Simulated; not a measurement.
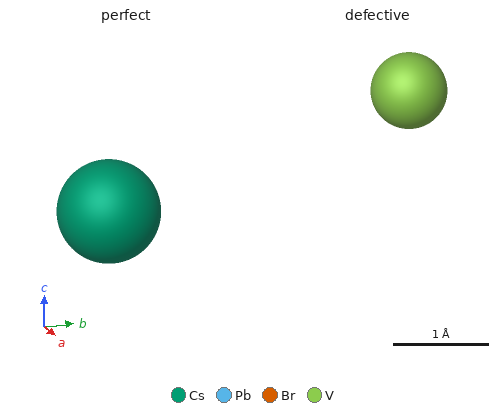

Left: perfect CsPbBr3. Right: the same region with one point defect, after relaxing the atoms in a supercell of 40 sites. The picture is a ball-and-stick view of the atoms within 3.8 Å of one point, seen slightly off an axis.

These are results of DFT, PBEsol, PAW, plane waves, not measurements. Set-up: plane-wave cutoff 420 eV; k-point mesh 1 × 1 × 1; mesh shifted by (0.25, 0.25, 0.25); no spin polarisation. Fermi-Dirac smearing of 0.01 eV. A uniform background neutralises the charged cell. The axes drawn are those of the host's conventional cell.

> What kind of defect was made?

A caesium atom is replaced by vanadium.

The charge state of the cell is +2.

> How does the lattice respond?

The V atom ends with 5 Br at 2.39 to 2.49 Å. Of the host's atoms, a bromine atom moves furthest from its site, by 1.26 Å. The V atom itself moves about 2.51 Å from where it was put, the exact value depending on how a shift of the host is counted.

Limits of the set-up: the cell is charged, on a uniform background, and energies carry no finite-size correction.

A run of the PBEsol relaxation behind this (40 atoms in its input) needed 26 s of wall time on one NVIDIA GB200 GPU, with 8 threads of Arm Neoverse V2. The machine was shared with other jobs. The program was a development build.
